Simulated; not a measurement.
# Run report: PbS, geometry relaxation (part 1 of 2)

PbS (4 atoms in the cell), computed with DFT, PBE, plane waves, PAW, no spin polarisation.

The structure was built on a prototype by a generator; it need not be a known phase.

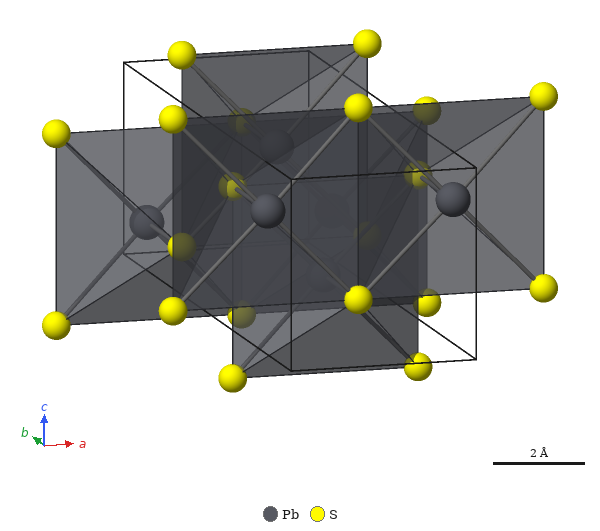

Fig. 1: The structure as given in the input (polyhedral view of the cell 2 times as large as that of the calculation, set on its symmetry axes, seen slightly off an axis; polyhedra are completed across the faces of the cell).

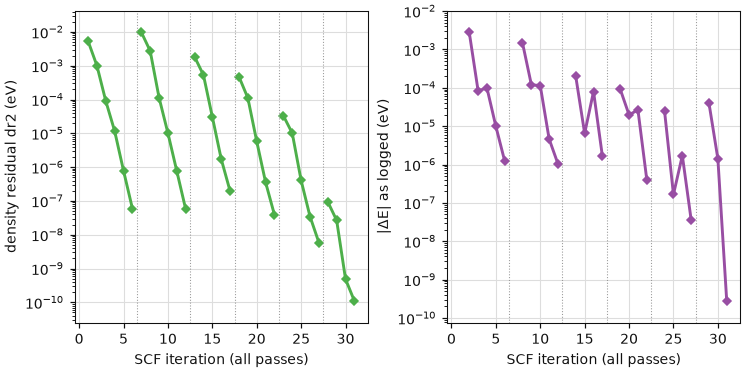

Fig. 2: Convergence of the self-consistent field: density residual dr2 and size of the energy change against the SCF iteration. The dotted lines part the SCF passes of the relaxation: geometry steps, rejected trials and re-solves on a re-selected basis. The 6 passes take 4 to 6 iterations each, 31 in all.

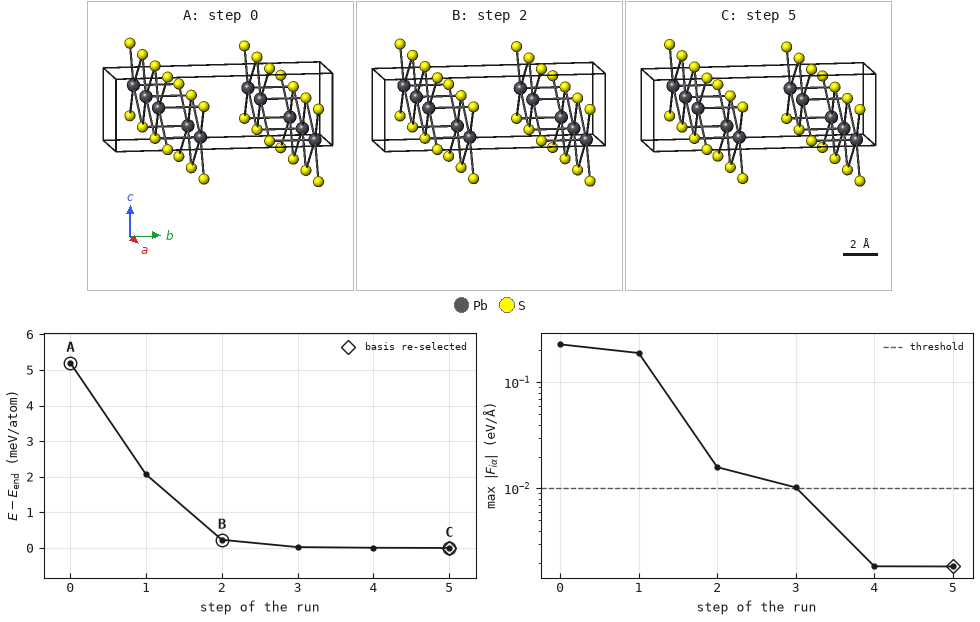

Fig. 3: Frames of the relaxation (ball-and-stick view of the cell 2 times as large as that of the calculation, set on its symmetry axes, repeated 2 × 1 × 1, with bonded neighbours outside it, seen slightly off an axis) above the curves, on which the letters mark them (the first geometry is step 0 here and step 1 in the log).

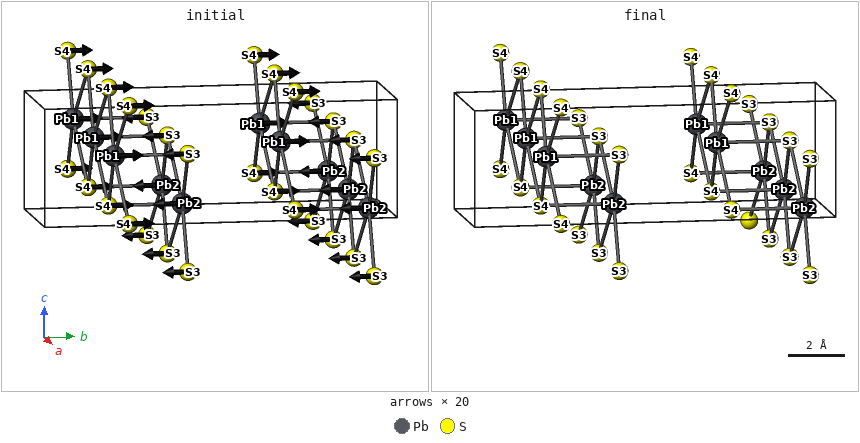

Fig. 4: Before (left) and after (right) the relaxation, at one scale (ball-and-stick view of the cell 2 times as large as that of the calculation, set on its symmetry axes, repeated 2 × 1 × 1, with bonded neighbours outside it, seen slightly off an axis). The black arrows give the displacements (without the part carried along by the change of the cell), magnified 20 times. After 4 geometry steps the energy has fallen by 5.2 meV per atom. Largest force component: 0.23 eV/Å at the start, 0.0018 eV/Å at the end. The pressure goes from −2.09 to −0.59 GPa. The largest moves relative to the cell, 0.055 Å, are those of Pb1 and Pb2. Largest moves by element: Pb 0.055 Å, S 0.048 Å. The drawn cell changes at constant volume: a 4.283 → 4.240 Å (−1.0 %), b 13.007 → 13.325 Å (+2.4 %), c 4.344 → 4.284 Å (−1.4 %). Distances before and after: Pb1–S4 3.055 → 3.018 Å, Pb1–S3 2.727 → 2.691 Å. The space group stays Cmcm (No. 63). A last SCF at the same geometry on a re-selected plane-wave basis shifts the energy by next to nothing (0.0 meV per atom). (Atoms are counted from 1 in the order of the input.)

The input that produced these results follows, with the program's output.

### The input
```yaml
crystal:
  lattice:
    - [2.1415824004, -6.5034838016, 0.0]
    - [2.1415824004, 6.5034838016, 0.0]
    - [0.0, 0.0, 4.3441811874]
  atoms:
    - { symbol: Pb, position: [0.8613439163, 0.1386560837, 0.75] }
    - { symbol: Pb, position: [0.1386560837, 0.8613439163, 0.25] }
    - { symbol: S, position: [0.6516624273, 0.3483375727, 0.75] }
    - { symbol: S, position: [0.3483375727, 0.6516624273, 0.25] }
basis:
  ecutwfc: 420
kpoints:
  mp_grid: { grid: [4, 4, 4] }
hamiltonian:
  xc: pbe
scf:
  occupations: { method: fixed }
output:
  forces: true
  stress: true
  eigenvalues: true
  write_density: true
  write_potential: true
  elf: true
  volumetric_format: npy
relax:
  adjacent_minimum: "off"
  f_tol: 0.01
  max_steps: 30
  cell: { stress_tol: 0.1, fix: [volume] }
```

Run as:
```bash
dft run input.yaml --threads 1 --pin off --max-ram 2560MiB --backend cpu --events-out ev --progress --plain --runs-dir out
```

### The program's output
```
Engine: dft, x86_64-unknown-linux-gnu
Pseudopotentials: kind: paw
Pseudopotential: Pb, paw, valence charge 14, recommended cutoff 420 eV (normal), Pb.paw
Pseudopotential: S, paw, valence charge 6, recommended cutoff 420 eV (normal), S.paw
Functional definition: PBE
  parameter kappa = 0.804
  parameter beta = 0.06672455060314922
  exchange = pbe_x(kappa = kappa, mu = beta*pi^2/3)
  correlation = pbe_c(beta = beta)
Crystal: 4 atoms, lattice volume = 121.009 Å³
Basis set: ecut = 420 eV, 2349 PW (Γ), exchange–correlation on 96×96×60 points (8 copies of the dense FFT grid, shifted against one another)
Bands: 24, of which v1, the nominal top of the filled ones, is band 20 counted from 1 (19 counted from 0)
Symmetry: 8 space group operations
Space group: Cmcm (ITA 63), of the structure as read, at distance tolerance 4.9e-5 Å
k-points: 21 of 64
Non-local potential: Pb, projectors of the file, l = 0: 2, l = 1: 2, l = 2: 2, l = 3: 2
Non-local potential: S, projectors of the file, l = 0: 2, l = 1: 2, l = 2: 2
PAW form: soft (Blöchl's): semilocal exchange-correlation on the pseudo side does not see the compensation charge
PAW one-centre angular grid: Pb, 590 points (default); XC on 64 Gauss nodes
PAW one-centre angular grid: S, 110 points (default); XC on 64 Gauss nodes
Initial density: superposition of atomic densities (neutral atoms: chi_scale 0, normalization atom), corrected by the library's trained network
Initial wavefunctions: pseudopotential atomic-orbital guess
Functional: x = pbe(κ = 0.804, μ = 0.2195149727645171), c = pbe(β = 0.06672455060314922)
SCF iter   1: F=—  HF=-25618.951348 eV  |F-HF|=—  |Δ(HF+E_count)|=         —  Δρ=1.31e-3  dr2=5.43e-3  ethr=1.77e-3  ⟨swp⟩=5.0  Hψ=2033  notcnv=0  defer=36
preconditioner: auto → Resta (q_TF=auto, 2.269 Å⁻¹)  ε∞=3.4  [insulator: Δε(μ)=1.433 eV  Ē_g=13.782 eV  n_scr=26 (ndim 8)  ℏωp=21.3 eV  f_vac=0.011  ε∞_Penn≈3.4]
SCF iter   2: F=—  HF=-25618.948523 eV  |F-HF|=—  |Δ(HF+E_count)|=   2.82e-3  Δρ=6.66e-4  dr2=1.01e-3  ethr=1.36e-5  ⟨swp⟩=2.5  Hψ=1123  notcnv=0  defer=42
SCF iter   3: F=—  HF=-25618.948607 eV  |F-HF|=—  |Δ(HF+E_count)|=   8.39e-5  Δρ=2.25e-4  dr2=9.06e-5  ethr=2.52e-6  ⟨swp⟩=2.4  Hψ=802  notcnv=0  defer=42
SCF iter   4: F=—  HF=-25618.948509 eV  |F-HF|=—  |Δ(HF+E_count)|=   9.80e-5  Δρ=7.20e-5  dr2=1.17e-5  ethr=2.27e-7  ⟨swp⟩=2.5  Hψ=800  notcnv=0  defer=35
SCF iter   5: F=—  HF=-25618.948519 eV  |F-HF|=—  |Δ(HF+E_count)|=   9.92e-6  Δρ=2.14e-5  dr2=7.84e-7  ethr=2.92e-8  ⟨swp⟩=2.0  Hψ=677  notcnv=0  defer=37
SCF iter   6: F=-25618.948520 eV  HF=-25618.948520 eV  |F-HF|=6.57e-9  |Δ(HF+E_count)|=   1.22e-6  Δρ=6.96e-6  dr2=5.94e-8  ethr=2.50e-10  ⟨swp⟩=13.0  Hψ=4535  notcnv=0
SCF 1 converged in 6 iterations: F = -25618.948520 eV  dr2 = 5.94e-8
  greatest PAW one-centre occupation: 0.982 electrons in one spin orbital (limit 2), on the Pb atom at site 1 (counted from 0), in its partial waves of l = 2
relax step   1: F+E_penalty+E_count = -25618.94852013 eV  Δ(F+E_penalty+E_count) = +0.000e0 eV  max|allowed force component| = 2.283e-1 eV/Å  Δτ_max = 0.0000 Å  P = -2.094 GPa  Ω = 121.009 Å³  fix = [volume]  reactions: volume -2.094 GPa  (6 SCF iters, dr2 threshold 1.00e-7 eV, accepted)
Basis set: ecut = 420 eV, 2367 PW (Γ), exchange–correlation on 96×96×60 points (8 copies of the dense FFT grid, shifted against one another)
Initial density: handed on by an earlier stage of this run
Initial wavefunctions: those handed on with the density
iter 1 solved again at ethr=2.43e-5 eV; its pass at ethr=3.10e-3 eV (dr2=9.72e-3 eV) is discarded
SCF iter   1: F=—  HF=-25618.962769 eV  |F-HF|=—  |Δ(HF+E_count)|=         —  Δρ=3.09e-3  dr2=9.87e-3  ethr=2.43e-5  ⟨swp⟩=2.3  Hψ=2625  notcnv=0  defer=42
preconditioner: auto → Resta (q_TF=auto, 2.269 Å⁻¹)  ε∞=3.3  [insulator: Δε(μ)=1.573 eV  Ē_g=13.942 eV  n_scr=26 (ndim 8)  ℏωp=21.3 eV  f_vac=0.057  ε∞_Penn≈3.3]
SCF iter   2: F=—  HF=-25618.961287 eV  |F-HF|=—  |Δ(HF+E_count)|=   1.48e-3  Δρ=1.74e-3  dr2=2.75e-3  ethr=2.43e-5  ⟨swp⟩=3.3  Hψ=927  notcnv=0  defer=42
SCF iter   3: F=—  HF=-25618.961167 eV  |F-HF|=—  |Δ(HF+E_count)|=   1.20e-4  Δρ=2.68e-4  dr2=1.14e-4  ethr=6.87e-6  ⟨swp⟩=3.4  Hψ=850  notcnv=0  defer=42
SCF iter   4: F=—  HF=-25618.961053 eV  |F-HF|=—  |Δ(HF+E_count)|=   1.14e-4  Δρ=7.68e-5  dr2=1.01e-5  ethr=2.84e-7  ⟨swp⟩=2.7  Hψ=894  notcnv=0  defer=34
SCF iter   5: F=—  HF=-25618.961058 eV  |F-HF|=—  |Δ(HF+E_count)|=   4.62e-6  Δρ=2.50e-5  dr2=7.58e-7  ethr=2.52e-8  ⟨swp⟩=2.0  Hψ=711  notcnv=0  defer=35
SCF iter   6: F=-25618.961059 eV  HF=-25618.961059 eV  |F-HF|=7.28e-12  |Δ(HF+E_count)|=   1.03e-6  Δρ=5.21e-6  dr2=5.70e-8  ethr=1.00e-9  ⟨swp⟩=15.7  Hψ=4899  notcnv=0
SCF 2 converged in 6 iterations: F = -25618.961059 eV  dr2 = 5.70e-8
relax step   2: F+E_penalty+E_count = -25618.96105903 eV  Δ(F+E_penalty+E_count) = -1.254e-2 eV  max|allowed force component| = 1.892e-1 eV/Å  Δτ_max = 0.0956 Å  P = -0.235 GPa  Ω = 121.009 Å³  energy of the carried Pulay correction = -1.693e-18 eV  fix = [volume]  reactions: volume -0.235 GPa  (6 SCF iters, dr2 threshold 4.00e-7 eV, accepted)
iter 1 solved again at ethr=4.77e-6 eV; its pass at ethr=3.10e-3 eV (dr2=1.91e-3 eV) is discarded
SCF iter   1: F=—  HF=-25618.968662 eV  |F-HF|=—  |Δ(HF+E_count)|=         —  Δρ=1.40e-3  dr2=1.84e-3  ethr=4.77e-6  ⟨swp⟩=3.2  Hψ=2677  notcnv=0  defer=42
preconditioner: auto → Resta (q_TF=auto, 2.269 Å⁻¹)  ε∞=3.4  [insulator: Δε(μ)=1.443 eV  Ē_g=13.850 eV  n_scr=26 (ndim 8)  ℏωp=21.3 eV  f_vac=0.039  ε∞_Penn≈3.4]
SCF iter   2: F=—  HF=-25618.968466 eV  |F-HF|=—  |Δ(HF+E_count)|=   1.97e-4  Δρ=8.12e-4  dr2=5.30e-4  ethr=4.59e-6  ⟨swp⟩=2.9  Hψ=926  notcnv=0  defer=42
SCF iter   3: F=—  HF=-25618.968472 eV  |F-HF|=—  |Δ(HF+E_count)|=   6.47e-6  Δρ=1.17e-4  dr2=3.07e-5  ethr=1.32e-6  ⟨swp⟩=2.4  Hψ=858  notcnv=0  defer=27
SCF iter   4: F=—  HF=-25618.968392 eV  |F-HF|=—  |Δ(HF+E_count)|=   7.98e-5  Δρ=3.36e-5  dr2=1.74e-6  ethr=7.68e-8  ⟨swp⟩=2.3  Hψ=737  notcnv=0  defer=19
SCF iter   5: F=-25618.968394 eV  HF=-25618.968394 eV  |F-HF|=1.86e-7  |Δ(HF+E_count)|=   1.63e-6  Δρ=1.12e-5  dr2=1.95e-7  ethr=1.00e-9  ⟨swp⟩=14.2  Hψ=4780  notcnv=0
SCF 3 converged in 5 iterations: F = -25618.968394 eV  dr2 = 1.95e-7
  Residual-converged pass: ⟨swp⟩=1.1  Hψ=590  notcnv=0  max |occ|·‖R‖ = 7.1e-9 eV (tolerance 1.0e-8 eV)  dr2=1.95e-7  dr2_onsite=3.18e-9  max |Δocc| = 0.0e0
relax step   3: F+E_penalty+E_count = -25618.96839415 eV  Δ(F+E_penalty+E_count) = -7.335e-3 eV  max|allowed force component| = 1.588e-2 eV/Å  Δτ_max = 0.0392 Å  P = -0.771 GPa  Ω = 121.009 Å³  energy of the carried Pulay correction = +3.387e-18 eV  fix = [volume]  reactions: volume -0.771 GPa  (5 SCF iters, dr2 threshold 4.00e-7 eV, accepted)
Basis set: ecut = 420 eV, 2363 PW (Γ), exchange–correlation on 96×96×60 points (8 copies of the dense FFT grid, shifted against one another)
iter 1 solved again at ethr=1.23e-6 eV; its pass at ethr=3.10e-3 eV (dr2=4.92e-4 eV) is discarded
```

The PBE fixed-volume relaxation behind this (4 atoms in its input) took 13 s of wall time on one thread of Intel Xeon 6975P-C (Granite Rapids), with a peak memory of 0.47 GiB. The host was shared with other jobs. The program was a development build.
